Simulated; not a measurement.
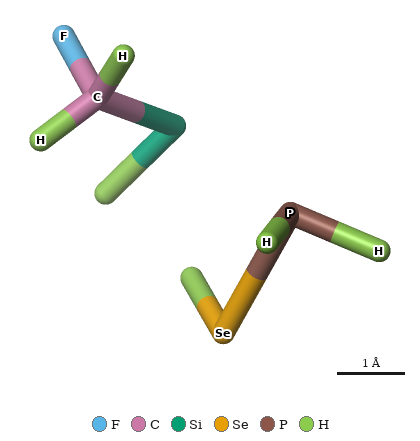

Figure 1. The input geometry (stick view, seen at a tilt). Bond lengths as drawn: C–F 1.47 Å, C–H 1.11 Å, C–Si 1.93 Å, H–P 1.44 Å, H–Se 1.50 Å, H–Si 1.56 Å and P–Se 2.30 Å.

# Molecular dynamics of CH6FPSeSi (part 1 of 5)

- system: CH6FPSeSi
- method: RKS PBE-D4/def2-SVP

It belongs to a series of runs on one base structure; here: dynamics from the highest image of the converged band.

### The program's output
```
Engine: dft, x86_64-unknown-linux-gnu
Functional definition: PBE
  parameter kappa = 0.804
  parameter beta = 0.06672455060314922
  exchange = pbe_x(kappa = kappa, mu = beta*pi^2/3)
  correlation = pbe_c(beta = beta)
1403 factors; their error is unknown
mean field evaluation 1: about -86322.9349 eV, gradient 3.8e1 eV
mean field evaluation 2: about -86315.8727 eV, gradient 5.9e1 eV
mean field evaluation 4: about -86326.6191 eV, gradient 5.3e0 eV
mean field evaluation 8: about -86326.6803 eV, gradient 1.4e-1 eV
mean field evaluation 16: about -86326.5268 eV, gradient 4.3e-4 eV
mean field -86326.52683144 eV, -3172.4413468339 hartree, gradient 2.4e-5 eV, S^2 0.000000; 0 other end points of the search recorded, 0 dependent functions left out
the calculation of the forces begins
reference -86326.52686741 eV, -3172.4413481557 hartree; 42, 42 occupied and 84, 84 virtual orbitals, 1403 factors
md step     0: t =     0.00 fs  T =   100.0 K  F+E_penalty+E_count = -86326.83855709 eV  E_kin = 0.116334 eV  conserved = -86326.72222309 eV  (29 SCF iters)
these checks for a lower state are left out or cut short: starts, cluster_reference, orbital_swaps, neighbouring_geometries, increment
1403 factors; their error is unknown
mean field -86326.52521598 eV, -3172.4412874670 hartree, gradient 2.4e-5 eV, S^2 0.000000; 0 other end points of the search recorded, 0 dependent functions left out
the calculation of the forces begins
reference -86326.52525195 eV, -3172.4412887886 hartree; 42, 42 occupied and 84, 84 virtual orbitals, 1403 factors
md step     1: t =     0.50 fs  T =    98.8 K  F+E_penalty+E_count = -86326.83708751 eV  E_kin = 0.114899 eV  conserved = -86326.72218851 eV  (31 SCF iters)
[... from here on the SCF iterations and repeated set-up lines of each step are left out, up to the last step ...]
md step     2: t =     1.00 fs  T =    95.4 K  F+E_penalty+E_count = -86326.83309949 eV  E_kin = 0.110985 eV  conserved = -86326.72211443 eV  (31 SCF iters)
md step     3: t =     1.50 fs  T =    90.9 K  F+E_penalty+E_count = -86326.82772735 eV  E_kin = 0.105702 eV  conserved = -86326.72202517 eV  (31 SCF iters)
md step     4: t =     2.00 fs  T =    86.3 K  F+E_penalty+E_count = -86326.82235674 eV  E_kin = 0.100410 eV  conserved = -86326.72194647 eV  (30 SCF iters)
md step     5: t =     2.50 fs  T =    82.8 K  F+E_penalty+E_count = -86326.81821752 eV  E_kin = 0.096318 eV  conserved = -86326.72189907 eV  (31 SCF iters)
md step     6: t =     3.00 fs  T =    80.9 K  F+E_penalty+E_count = -86326.81605522 eV  E_kin = 0.094162 eV  conserved = -86326.72189356 eV  (31 SCF iters)
md step     7: t =     3.50 fs  T =    80.8 K  F+E_penalty+E_count = -86326.81595851 eV  E_kin = 0.094029 eV  conserved = -86326.72192906 eV  (31 SCF iters)
md step     8: t =     4.00 fs  T =    82.0 K  F+E_penalty+E_count = -86326.81737060 eV  E_kin = 0.095376 eV  conserved = -86326.72199424 eV  (31 SCF iters)
md step     9: t =     4.50 fs  T =    83.6 K  F+E_penalty+E_count = -86326.81927112 eV  E_kin = 0.097201 eV  conserved = -86326.72206987 eV  (31 SCF iters)
md step    10: t =     5.00 fs  T =    84.5 K  F+E_penalty+E_count = -86326.82048229 eV  E_kin = 0.098349 eV  conserved = -86326.72213348 eV  (30 SCF iters)
md step    11: t =     5.50 fs  T =    84.1 K  F+E_penalty+E_count = -86326.82002715 eV  E_kin = 0.097863 eV  conserved = -86326.72216410 eV  (31 SCF iters)
md step    12: t =     6.00 fs  T =    81.9 K  F+E_penalty+E_count = -86326.81745546 eV  E_kin = 0.095307 eV  conserved = -86326.72214883 eV  (31 SCF iters)
md step    13: t =     6.50 fs  T =    78.2 K  F+E_penalty+E_count = -86326.81303868 eV  E_kin = 0.090950 eV  conserved = -86326.72208866 eV  (31 SCF iters)
md step    14: t =     7.00 fs  T =    73.7 K  F+E_penalty+E_count = -86326.80774594 eV  E_kin = 0.085745 eV  conserved = -86326.72200091 eV  (31 SCF iters)
md step    15: t =     7.50 fs  T =    69.7 K  F+E_penalty+E_count = -86326.80296328 eV  E_kin = 0.081047 eV  conserved = -86326.72191647 eV  (30 SCF iters)
md step    16: t =     8.00 fs  T =    67.2 K  F+E_penalty+E_count = -86326.80001445 eV  E_kin = 0.078147 eV  conserved = -86326.72186781 eV  (31 SCF iters)
md step    17: t =     8.50 fs  T =    66.9 K  F+E_penalty+E_count = -86326.79965969 eV  E_kin = 0.077785 eV  conserved = -86326.72187478 eV  (31 SCF iters)
md step    18: t =     9.00 fs  T =    68.6 K  F+E_penalty+E_count = -86326.80179378 eV  E_kin = 0.079860 eV  conserved = -86326.72193420 eV  (30 SCF iters)
md step    19: t =     9.50 fs  T =    71.8 K  F+E_penalty+E_count = -86326.80549536 eV  E_kin = 0.083474 eV  conserved = -86326.72202132 eV  (31 SCF iters)
md step    20: t =    10.00 fs  T =    75.0 K  F+E_penalty+E_count = -86326.80940732 eV  E_kin = 0.087306 eV  conserved = -86326.72210177 eV  (31 SCF iters)
md step    21: t =    10.50 fs  T =    77.5 K  F+E_penalty+E_count = -86326.81226770 eV  E_kin = 0.090121 eV  conserved = -86326.72214644 eV  (31 SCF iters)
md step    22: t =    11.00 fs  T =    78.4 K  F+E_penalty+E_count = -86326.81336047 eV  E_kin = 0.091218 eV  conserved = -86326.72214278 eV  (31 SCF iters)
md step    23: t =    11.50 fs  T =    77.9 K  F+E_penalty+E_count = -86326.81272015 eV  E_kin = 0.090624 eV  conserved = -86326.72209630 eV  (31 SCF iters)
md step    24: t =    12.00 fs  T =    76.5 K  F+E_penalty+E_count = -86326.81105422 eV  E_kin = 0.089028 eV  conserved = -86326.72202605 eV  (31 SCF iters)
md step    25: t =    12.50 fs  T =    75.2 K  F+E_penalty+E_count = -86326.80945095 eV  E_kin = 0.087494 eV  conserved = -86326.72195655 eV  (31 SCF iters)
md step    26: t =    13.00 fs  T =    74.9 K  F+E_penalty+E_count = -86326.80899549 eV  E_kin = 0.087086 eV  conserved = -86326.72190998 eV  (31 SCF iters)
md step    27: t =    13.50 fs  T =    76.1 K  F+E_penalty+E_count = -86326.81041945 eV  E_kin = 0.088520 eV  conserved = -86326.72189986 eV  (31 SCF iters)
md step    28: t =    14.00 fs  T =    79.0 K  F+E_penalty+E_count = -86326.81388164 eV  E_kin = 0.091953 eV  conserved = -86326.72192895 eV  (31 SCF iters)
md step    29: t =    14.50 fs  T =    83.3 K  F+E_penalty+E_count = -86326.81892501 eV  E_kin = 0.096936 eV  conserved = -86326.72198866 eV  (32 SCF iters)
md step    30: t =    15.00 fs  T =    88.1 K  F+E_penalty+E_count = -86326.82461022 eV  E_kin = 0.102548 eV  conserved = -86326.72206232 eV  (32 SCF iters)
md step    31: t =    15.50 fs  T =    92.5 K  F+E_penalty+E_count = -86326.82978068 eV  E_kin = 0.107652 eV  conserved = -86326.72212917 eV  (32 SCF iters)
md step    32: t =    16.00 fs  T =    95.6 K  F+E_penalty+E_count = -86326.83339342 eV  E_kin = 0.111224 eV  conserved = -86326.72216915 eV  (32 SCF iters)
md step    33: t =    16.50 fs  T =    96.9 K  F+E_penalty+E_count = -86326.83483793 eV  E_kin = 0.112670 eV  conserved = -86326.72216765 eV  (32 SCF iters)
md step    34: t =    17.00 fs  T =    96.3 K  F+E_penalty+E_count = -86326.83416050 eV  E_kin = 0.112039 eV  conserved = -86326.72212144 eV  (31 SCF iters)
md step    35: t =    17.50 fs  T =    94.6 K  F+E_penalty+E_count = -86326.83210912 eV  E_kin = 0.110067 eV  conserved = -86326.72204182 eV  (31 SCF iters)
md step    36: t =    18.00 fs  T =    92.8 K  F+E_penalty+E_count = -86326.82994437 eV  E_kin = 0.107989 eV  conserved = -86326.72195491 eV  (32 SCF iters)
md step    37: t =    18.50 fs  T =    92.1 K  F+E_penalty+E_count = -86326.82902791 eV  E_kin = 0.107134 eV  conserved = -86326.72189370 eV  (31 SCF iters)
md step    38: t =    19.00 fs  T =    93.2 K  F+E_penalty+E_count = -86326.83031249 eV  E_kin = 0.108428 eV  conserved = -86326.72188446 eV  (30 SCF iters)
md step    39: t =    19.50 fs  T =    96.3 K  F+E_penalty+E_count = -86326.83394138 eV  E_kin = 0.112008 eV  conserved = -86326.72193364 eV  (31 SCF iters)
md step    40: t =    20.00 fs  T =   100.7 K  F+E_penalty+E_count = -86326.83915316 eV  E_kin = 0.117130 eV  conserved = -86326.72202327 eV  (32 SCF iters)
md step    41: t =    20.50 fs  T =   105.2 K  F+E_penalty+E_count = -86326.84455688 eV  E_kin = 0.122438 eV  conserved = -86326.72211911 eV  (32 SCF iters)
md step    42: t =    21.00 fs  T =   108.7 K  F+E_penalty+E_count = -86326.84865878 eV  E_kin = 0.126473 eV  conserved = -86326.72218604 eV  (31 SCF iters)
md step    43: t =    21.50 fs  T =   110.2 K  F+E_penalty+E_count = -86326.85040776 eV  E_kin = 0.128206 eV  conserved = -86326.72220198 eV  (31 SCF iters)
md step    44: t =    22.00 fs  T =   109.5 K  F+E_penalty+E_count = -86326.84954200 eV  E_kin = 0.127377 eV  conserved = -86326.72216489 eV  (31 SCF iters)
md step    45: t =    22.50 fs  T =   107.1 K  F+E_penalty+E_count = -86326.84662881 eV  E_kin = 0.124538 eV  conserved = -86326.72209064 eV  (31 SCF iters)
md step    46: t =    23.00 fs  T =   103.9 K  F+E_penalty+E_count = -86326.84282426 eV  E_kin = 0.120819 eV  conserved = -86326.72200507 eV  (31 SCF iters)
md step    47: t =    23.50 fs  T =   101.0 K  F+E_penalty+E_count = -86326.83947099 eV  E_kin = 0.117536 eV  conserved = -86326.72193462 eV  (31 SCF iters)
md step    48: t =    24.00 fs  T =    99.5 K  F+E_penalty+E_count = -86326.83768189 eV  E_kin = 0.115783 eV  conserved = -86326.72189846 eV  (31 SCF iters)
md step    49: t =    24.50 fs  T =    99.8 K  F+E_penalty+E_count = -86326.83803580 eV  E_kin = 0.116132 eV  conserved = -86326.72190370 eV  (31 SCF iters)
md step    50: t =    25.00 fs  T =   101.9 K  F+E_penalty+E_count = -86326.84045792 eV  E_kin = 0.118512 eV  conserved = -86326.72194583 eV  (31 SCF iters)
md step    51: t =    25.50 fs  T =   105.1 K  F+E_penalty+E_count = -86326.84428921 eV  E_kin = 0.122278 eV  conserved = -86326.72201096 eV  (32 SCF iters)
md step    52: t =    26.00 fs  T =   108.7 K  F+E_penalty+E_count = -86326.84850400 eV  E_kin = 0.126424 eV  conserved = -86326.72208048 eV  (32 SCF iters)
md step    53: t =    26.50 fs  T =   111.6 K  F+E_penalty+E_count = -86326.85200664 eV  E_kin = 0.129871 eV  conserved = -86326.72213520 eV  (31 SCF iters)
md step    54: t =    27.00 fs  T =   113.3 K  F+E_penalty+E_count = -86326.85393856 eV  E_kin = 0.131779 eV  conserved = -86326.72215917 eV  (32 SCF iters)
md step    55: t =    27.50 fs  T =   113.3 K  F+E_penalty+E_count = -86326.85393046 eV  E_kin = 0.131787 eV  conserved = -86326.72214383 eV  (32 SCF iters)
md step    56: t =    28.00 fs  T =   111.9 K  F+E_penalty+E_count = -86326.85223449 eV  E_kin = 0.130143 eV  conserved = -86326.72209143 eV  (32 SCF iters)
md step    57: t =    28.50 fs  T =   109.7 K  F+E_penalty+E_count = -86326.84967921 eV  E_kin = 0.127662 eV  conserved = -86326.72201748 eV  (32 SCF iters)
md step    58: t =    29.00 fs  T =   107.9 K  F+E_penalty+E_count = -86326.84742059 eV  E_kin = 0.125473 eV  conserved = -86326.72194775 eV  (30 SCF iters)
md step    59: t =    29.50 fs  T =   107.1 K  F+E_penalty+E_count = -86326.84653862 eV  E_kin = 0.124629 eV  conserved = -86326.72190952 eV  (33 SCF iters)
md step    60: t =    30.00 fs  T =   108.0 K  F+E_penalty+E_count = -86326.84761802 eV  E_kin = 0.125699 eV  conserved = -86326.72191934 eV  (32 SCF iters)
md step    61: t =    30.50 fs  T =   110.5 K  F+E_penalty+E_count = -86326.85049708 eV  E_kin = 0.128523 eV  conserved = -86326.72197424 eV  (31 SCF iters)
md step    62: t =    31.00 fs  T =   113.7 K  F+E_penalty+E_count = -86326.85431568 eV  E_kin = 0.132264 eV  conserved = -86326.72205217 eV  (31 SCF iters)
md step    63: t =    31.50 fs  T =   116.7 K  F+E_penalty+E_count = -86326.85785411 eV  E_kin = 0.135732 eV  conserved = -86326.72212202 eV  (31 SCF iters)
md step    64: t =    32.00 fs  T =   118.5 K  F+E_penalty+E_count = -86326.86001205 eV  E_kin = 0.137855 eV  conserved = -86326.72215738 eV  (31 SCF iters)
md step    65: t =    32.50 fs  T =   118.7 K  F+E_penalty+E_count = -86326.86021877 eV  E_kin = 0.138072 eV  conserved = -86326.72214679 eV  (31 SCF iters)
md step    66: t =    33.00 fs  T =   117.4 K  F+E_penalty+E_count = -86326.85861635 eV  E_kin = 0.136520 eV  conserved = -86326.72209647 eV  (31 SCF iters)
md step    67: t =    33.50 fs  T =   115.1 K  F+E_penalty+E_count = -86326.85596995 eV  E_kin = 0.133944 eV  conserved = -86326.72202589 eV  (31 SCF iters)
md step    68: t =    34.00 fs  T =   113.0 K  F+E_penalty+E_count = -86326.85336924 eV  E_kin = 0.131410 eV  conserved = -86326.72195956 eV  (31 SCF iters)
md step    69: t =    34.50 fs  T =   111.7 K  F+E_penalty+E_count = -86326.85184743 eV  E_kin = 0.129929 eV  conserved = -86326.72191833 eV  (31 SCF iters)
md step    70: t =    35.00 fs  T =   111.9 K  F+E_penalty+E_count = -86326.85205242 eV  E_kin = 0.130139 eV  conserved = -86326.72191343 eV  (31 SCF iters)
md step    71: t =    35.50 fs  T =   113.6 K  F+E_penalty+E_count = -86326.85406632 eV  E_kin = 0.132122 eV  conserved = -86326.72194451 eV  (31 SCF iters)
md step    72: t =    36.00 fs  T =   116.4 K  F+E_penalty+E_count = -86326.85740713 eV  E_kin = 0.135406 eV  conserved = -86326.72200126 eV  (31 SCF iters)
md step    73: t =    36.50 fs  T =   119.6 K  F+E_penalty+E_count = -86326.86118859 eV  E_kin = 0.139121 eV  conserved = -86326.72206745 eV  (31 SCF iters)
md step    74: t =    37.00 fs  T =   122.3 K  F+E_penalty+E_count = -86326.86437751 eV  E_kin = 0.142252 eV  conserved = -86326.72212510 eV  (31 SCF iters)
md step    75: t =    37.50 fs  T =   123.7 K  F+E_penalty+E_count = -86326.86608099 eV  E_kin = 0.143923 eV  conserved = -86326.72215813 eV  (31 SCF iters)
md step    76: t =    38.00 fs  T =   123.5 K  F+E_penalty+E_count = -86326.86580319 eV  E_kin = 0.143648 eV  conserved = -86326.72215553 eV  (31 SCF iters)
md step    77: t =    38.50 fs  T =   121.6 K  F+E_penalty+E_count = -86326.86361723 eV  E_kin = 0.141503 eV  conserved = -86326.72211456 eV  (31 SCF iters)
md step    78: t =    39.00 fs  T =   118.8 K  F+E_penalty+E_count = -86326.86019847 eV  E_kin = 0.138154 eV  conserved = -86326.72204431 eV  (30 SCF iters)
md step    79: t =    39.50 fs  T =   115.8 K  F+E_penalty+E_count = -86326.85667366 eV  E_kin = 0.134708 eV  conserved = -86326.72196570 eV  (31 SCF iters)
md step    80: t =    40.00 fs  T =   113.8 K  F+E_penalty+E_count = -86326.85428704 eV  E_kin = 0.132380 eV  conserved = -86326.72190664 eV  (31 SCF iters)
md step    81: t =    40.50 fs  T =   113.5 K  F+E_penalty+E_count = -86326.85396462 eV  E_kin = 0.132073 eV  conserved = -86326.72189167 eV  (31 SCF iters)
md step    82: t =    41.00 fs  T =   115.2 K  F+E_penalty+E_count = -86326.85593832 eV  E_kin = 0.134008 eV  conserved = -86326.72193014 eV  (31 SCF iters)
md step    83: t =    41.50 fs  T =   118.3 K  F+E_penalty+E_count = -86326.85960719 eV  E_kin = 0.137597 eV  conserved = -86326.72201011 eV  (31 SCF iters)
md step    84: t =    42.00 fs  T =   121.7 K  F+E_penalty+E_count = -86326.86372501 eV  E_kin = 0.141623 eV  conserved = -86326.72210240 eV  (31 SCF iters)
md step    85: t =    42.50 fs  T =   124.4 K  F+E_penalty+E_count = -86326.86685026 eV  E_kin = 0.144677 eV  conserved = -86326.72217331 eV  (32 SCF iters)
md step    86: t =    43.00 fs  T =   125.2 K  F+E_penalty+E_count = -86326.86786816 eV  E_kin = 0.145670 eV  conserved = -86326.72219842 eV  (31 SCF iters)
md step    87: t =    43.50 fs  T =   124.0 K  F+E_penalty+E_count = -86326.86637123 eV  E_kin = 0.144200 eV  conserved = -86326.72217161 eV  (31 SCF iters)
md step    88: t =    44.00 fs  T =   120.9 K  F+E_penalty+E_count = -86326.86276111 eV  E_kin = 0.140656 eV  conserved = -86326.72210484 eV  (31 SCF iters)
md step    89: t =    44.50 fs  T =   116.9 K  F+E_penalty+E_count = -86326.85806351 eV  E_kin = 0.136041 eV  conserved = -86326.72202287 eV  (31 SCF iters)
md step    90: t =    45.00 fs  T =   113.1 K  F+E_penalty+E_count = -86326.85354935 eV  E_kin = 0.131597 eV  conserved = -86326.72195245 eV  (30 SCF iters)
md step    91: t =    45.50 fs  T =   110.4 K  F+E_penalty+E_count = -86326.85031671 eV  E_kin = 0.128403 eV  conserved = -86326.72191362 eV  (30 SCF iters)
md step    92: t =    46.00 fs  T =   109.2 K  F+E_penalty+E_count = -86326.84897446 eV  E_kin = 0.127060 eV  conserved = -86326.72191420 eV  (31 SCF iters)
md step    93: t =    46.50 fs  T =   109.7 K  F+E_penalty+E_count = -86326.84951347 eV  E_kin = 0.127564 eV  conserved = -86326.72194955 eV  (31 SCF iters)
md step    94: t =    47.00 fs  T =   111.2 K  F+E_penalty+E_count = -86326.85137410 eV  E_kin = 0.129368 eV  conserved = -86326.72200623 eV  (31 SCF iters)
md step    95: t =    47.50 fs  T =   113.1 K  F+E_penalty+E_count = -86326.85365656 eV  E_kin = 0.131590 eV  conserved = -86326.72206675 eV  (31 SCF iters)
md step    96: t =    48.00 fs  T =   114.6 K  F+E_penalty+E_count = -86326.85539763 eV  E_kin = 0.133283 eV  conserved = -86326.72211449 eV  (30 SCF iters)
md step    97: t =    48.50 fs  T =   114.9 K  F+E_penalty+E_count = -86326.85584124 eV  E_kin = 0.133705 eV  conserved = -86326.72213606 eV  (31 SCF iters)
md step    98: t =    49.00 fs  T =   113.9 K  F+E_penalty+E_count = -86326.85465264 eV  E_kin = 0.132529 eV  conserved = -86326.72212407 eV  (30 SCF iters)
md step    99: t =    49.50 fs  T =   111.7 K  F+E_penalty+E_count = -86326.85203296 eV  E_kin = 0.129953 eV  conserved = -86326.72207964 eV  (31 SCF iters)
md step   100: t =    50.00 fs  T =   108.9 K  F+E_penalty+E_count = -86326.84869470 eV  E_kin = 0.126680 eV  conserved = -86326.72201443 eV  (31 SCF iters)
md step   101: t =    50.50 fs  T =   106.4 K  F+E_penalty+E_count = -86326.84567304 eV  E_kin = 0.123724 eV  conserved = -86326.72194910 eV  (31 SCF iters)
md step   102: t =    51.00 fs  T =   104.9 K  F+E_penalty+E_count = -86326.84399665 eV  E_kin = 0.122089 eV  conserved = -86326.72190804 eV  (31 SCF iters)
md step   103: t =    51.50 fs  T =   105.2 K  F+E_penalty+E_count = -86326.84431094 eV  E_kin = 0.122402 eV  conserved = -86326.72190878 eV  (31 SCF iters)
md step   104: t =    52.00 fs  T =   107.2 K  F+E_penalty+E_count = -86326.84660761 eV  E_kin = 0.124654 eV  conserved = -86326.72195366 eV  (31 SCF iters)
md step   105: t =    52.50 fs  T =   110.2 K  F+E_penalty+E_count = -86326.85019422 eV  E_kin = 0.128168 eV  conserved = -86326.72202654 eV  (31 SCF iters)
md step   106: t =    53.00 fs  T =   113.3 K  F+E_penalty+E_count = -86326.85394396 eV  E_kin = 0.131845 eV  conserved = -86326.72209935 eV  (31 SCF iters)
md step   107: t =    53.50 fs  T =   115.7 K  F+E_penalty+E_count = -86326.85672782 eV  E_kin = 0.134583 eV  conserved = -86326.72214433 eV  (31 SCF iters)
md step   108: t =    54.00 fs  T =   116.6 K  F+E_penalty+E_count = -86326.85784403 eV  E_kin = 0.135699 eV  conserved = -86326.72214525 eV  (31 SCF iters)
md step   109: t =    54.50 fs  T =   116.2 K  F+E_penalty+E_count = -86326.85726780 eV  E_kin = 0.135164 eV  conserved = -86326.72210403 eV  (33 SCF iters)
md step   110: t =    55.00 fs  T =   114.8 K  F+E_penalty+E_count = -86326.85562863 eV  E_kin = 0.133591 eV  conserved = -86326.72203797 eV  (32 SCF iters)
md step   111: t =    55.50 fs  T =   113.4 K  F+E_penalty+E_count = -86326.85394523 eV  E_kin = 0.131973 eV  conserved = -86326.72197225 eV  (32 SCF iters)
md step   112: t =    56.00 fs  T =   112.9 K  F+E_penalty+E_count = -86326.85323621 eV  E_kin = 0.131306 eV  conserved = -86326.72192988 eV  (31 SCF iters)
md step   113: t =    56.50 fs  T =   113.7 K  F+E_penalty+E_count = -86326.85416038 eV  E_kin = 0.132237 eV  conserved = -86326.72192386 eV  (31 SCF iters)
md step   114: t =    57.00 fs  T =   115.9 K  F+E_penalty+E_count = -86326.85681042 eV  E_kin = 0.134856 eV  conserved = -86326.72195403 eV  (31 SCF iters)
md step   115: t =    57.50 fs  T =   119.2 K  F+E_penalty+E_count = -86326.86070962 eV  E_kin = 0.138700 eV  conserved = -86326.72200925 eV  (31 SCF iters)
md step   116: t =    58.00 fs  T =   122.8 K  F+E_penalty+E_count = -86326.86498135 eV  E_kin = 0.142909 eV  conserved = -86326.72207284 eV  (31 SCF iters)
md step   117: t =    58.50 fs  T =   125.9 K  F+E_penalty+E_count = -86326.86861172 eV  E_kin = 0.146484 eV  conserved = -86326.72212780 eV  (31 SCF iters)
md step   118: t =    59.00 fs  T =   127.7 K  F+E_penalty+E_count = -86326.87072211 eV  E_kin = 0.148562 eV  conserved = -86326.72216048 eV  (30 SCF iters)
md step   119: t =    59.50 fs  T =   127.8 K  F+E_penalty+E_count = -86326.87079160 eV  E_kin = 0.148629 eV  conserved = -86326.72216212 eV  (31 SCF iters)
```

Run time: the PBE-D4/def2-SVP dynamics run behind this (11 atoms in its input) took 6.4 min of wall time on 2 threads of Intel Xeon Platinum 8375C (Ice Lake), with a peak memory of 0.19 GiB. Command: `dft run input.yaml --threads 2 --pin off --max-ram 3072MiB --backend cpu --events-out ev --progress --plain --runs-dir out`. The host was shared with other jobs. The program was a development build.
